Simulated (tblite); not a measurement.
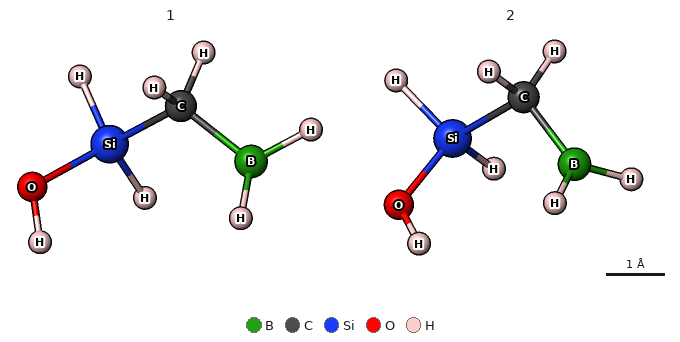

Two geometries of CH7BOSi, drawn at one scale. One is the start of a relaxation, the other its converged end. A ball-and-stick model, seen at a tilt.

Computed with tblite 0.8.0, GFN2-xTB geometry optimisation, gas phase. 

### Which one is relaxed?

Structure 2 is the relaxed one. An H atom moves most after the best rigid fit: 1.08 Å. By element the largest moves are H 1.08 Å, O 0.59 Å, B 0.38 Å, C 0.16 Å, Si 0.13 Å. Among the contacts that change: O–Si 1.725 → 1.625 Å, C–Si 1.871 → 1.923 Å, B–C 1.576 → 1.541 Å, B–H 1.204 → 1.172 Å. Bond angles that change, for instance: Si–O–H 111.4° → 122.2°, B–C–H 107.3° → 114.4°, Si–C–H 113.0° → 106.0°. Among other motions, groups turn about O–Si by about 50°, C–Si by about 35°. After 91 geometry steps the energy has fallen by 0.693 eV.

Cost: the GFN2-xTB geometry optimisation behind this (11 atoms in its input) took 0.58 s (wall time) on one thread of Arm Neoverse N1, with a peak memory of 0.18 GiB. The host was shared with other jobs, which can slow a run.
